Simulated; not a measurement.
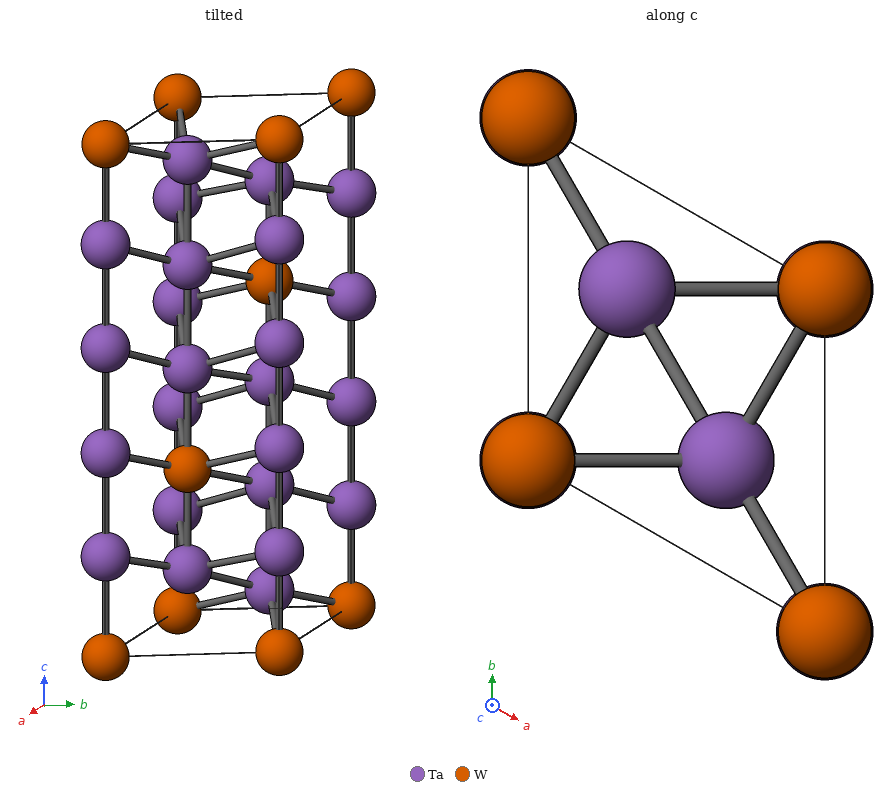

Drawn in the ball-and-stick manner and seen slightly off an axis and along the c axis. The wireframe shows the conventional unit cell.

Ta4W, space group R-3m (No. 166), a = 4.646 Å, b = 4.646 Å, c = 14.264 Å, α = 90.00°, β = 90.00°, γ = 120.00°. The structure comes from a structure type filled with these elements by a generator (whether the compound takes this form wasn't checked). Earlier steps of the study may have refined or changed the cell and positions. It was run through an electronic-structure code as a DFT input.

This one geometry was computed with an electronic-structure code (DFT, plane waves, PAW) at three levels of theory: PBE, LDA and r2SCAN.

Q: Which level gives the highest pressure at this volume, and what does that say about its equilibrium volume?

A: Highest: PBE (0.0 GPa), which points to the largest equilibrium volume. Lowest, with the smallest volume: LDA (-12.2 GPa). Levels within 0.5 GPa of each other can't be told apart.

Q: How does the band gap change with the level of theory?

A: All levels give a metal.

Q: Collect the results in a table.

A:
| level | cutoff (eV) | k-mesh of the run's cell | gap (eV) | pressure (GPa) |
| --- | --- | --- | --- | --- |
| PBE | 420 | 12×12×12 | metal | 0.0 |
| LDA | 420 | 12×12×12 | metal | -12.2 |
| r2SCAN | 500 | 12×12×12 | metal | -3.1 |

Gaps are taken on the k-mesh, the band path or extra points of each run.

Wall times with 5 atoms in the input: PBE single point, 3 min; LDA single point, 3.8 min; r2SCAN single point, 4.6 min. They ran on one thread of Intel Xeon Platinum 8375C (Ice Lake). Launch command: `dft run input.yaml --threads 1 --pin off --max-ram 3072MiB --backend cpu --events-out ev --progress --plain --runs-dir out`. The times give a sense of scale, and aren't a controlled comparison. The hosts were shared with other jobs. The program was a development build.
